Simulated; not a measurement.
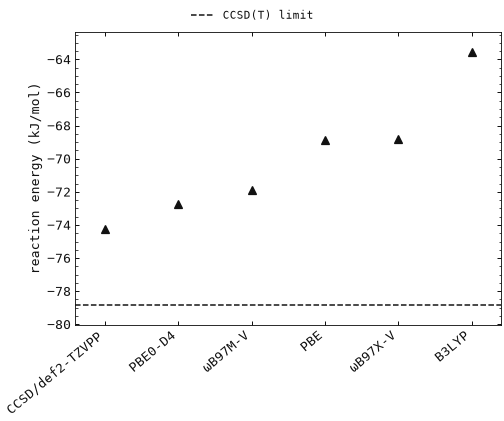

Electronic reaction energy of CH₇AlOSi ([AlH2][O]C[SiH3]) + CH₃Br (CBr) → C₂H₇BrSi ([SiH3]CCBr) + AlH₃O ([OH][AlH2]) (SMILES in brackets) at several levels (functionals in def2-TZVPP unless a basis is named), isolated molecules at PBE0-D4 triple-zeta geometries, minima by their frequencies, no zero-point or thermal terms. The line is frozen-core CCSD(T) at the basis limit (MP2 extrapolated from triple and quadruple zeta, plus CCSD(T) less MP2 in a smaller set). No dispersion term is added to PBE and B3LYP. The distance of CCSD/def2-TZVPP to the limit includes basis error.

**What do zero-point energy and temperature add?**

Zero-point change 1.2 kJ/mol; at 298.15 K and 1 bar the CCSD(T) limit plus thermal terms gives an enthalpy of reaction of −78.3 and a free energy of −77.4 kJ/mol (harmonic PBE0-D4 modes, ideal gas).

**Give the values.**

```
          level  kJ/mol  less CCSD(T) limit
CCSD/def2-TZVPP   −74.3                 4.5
        PBE0-D4   −72.7                 6.1
        ωB97M-V   −71.9                 7.0
            PBE   −68.9                 9.9
        ωB97X-V   −68.8                10.0
          B3LYP   −63.5                15.3
  CCSD(T) limit   −78.8                 0.0
```

Caveats: no scalar relativity up to krypton; outer-core shells are correlated without core-valence functions, which makes the correlated values less sure; one conformer of each flexible molecule.
